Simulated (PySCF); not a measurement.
## Electronic structure of C3H7N3Si in real space

```xyz
14

C     2.6157   -0.2856   -0.0178
N     1.2480    0.1332   -0.0571
N     0.8993    1.3641   -0.3539
C    -0.4222    1.3511   -0.3194
C    -0.8531    0.0546    0.0112
Si   -2.5785   -0.6331    0.2350
N     0.2472   -0.6811    0.1668
H     2.9316   -0.6543   -0.9965
H     3.2317    0.5680    0.2576
H     2.7182   -1.0848    0.7136
H    -0.9986    2.2300   -0.5203
H    -3.0769   -0.2472    1.5589
H    -2.5366   -2.0858    0.0982
H    -3.4264   -0.0297   -0.7984
```

Geometry: GFN2-xTB.

Level of theory: PBE0/pcSseg-1, SCF density, gas phase, non-relativistic (PySCF).

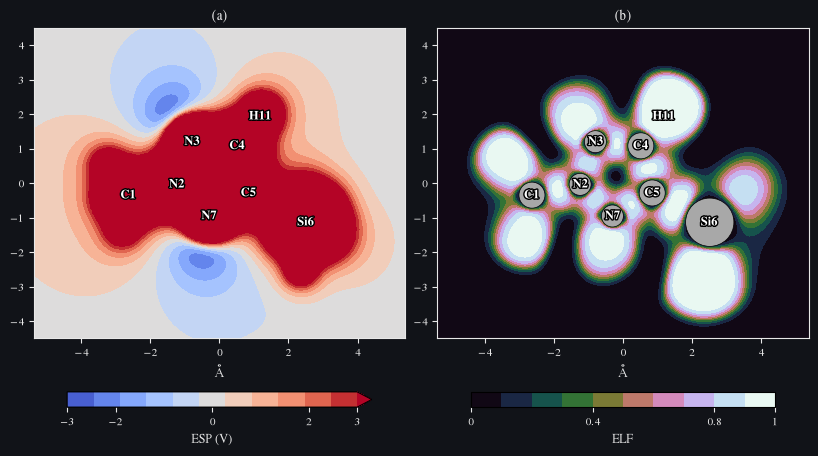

Figure 1. (a) molecular electrostatic potential; (b) ELF on the plane of atoms N3, C4 and C5. Grey discs cover the atomic cores in the ELF map.

Q: Interpret the plot.

A: The section cuts through C, N, Si and H sites. N–N (1.31 Å): the ELF peaks at about 0.90 between the atoms; a covalent bond. C–N (1.32 Å): the ELF peaks at about 0.90 between the atoms (a covalent bond). C–C (1.41 Å): the ELF peaks at about 0.95 between the atoms; localised, covalent bonding. C–Si (1.87 Å): the ELF peaks at about 1 between the atoms (a shared electron pair). C–H (1.07 Å): the ELF climbs to about 1 towards the hydrogen, as it does in any bond to H: an ordinary covalent bond to hydrogen. The ELF also peaks beside N7 and N3, away from the bonds: lone-pair regions. In this plane, outside the dense part of the molecule, the potential is most negative (−2.2 V) near N7.

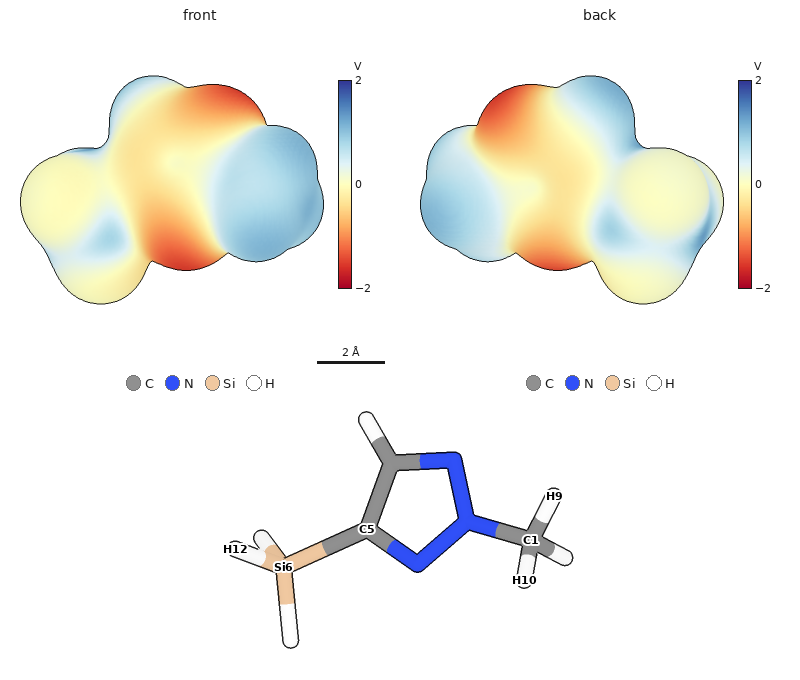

Figure 2. The electrostatic potential painted on the density surface at 0.002 e/bohr³, seen from the front and from behind; the colour scale runs from red (negative) to blue (positive). The bare structure is drawn below in the same view.

Q: Describe the electrostatic potential map.

A: The most negative region (about −1.5 V) lies over N3 and N7, the most positive (about +1.2 V) over Si6.

Run time: the PBE0/pcSseg-1 NMR shielding run behind this (14 atoms in its input) took 25 s of wall time on one thread of Arm Neoverse V1, with a peak memory of 0.72 GiB. The host was shared with other jobs, which can slow a run.
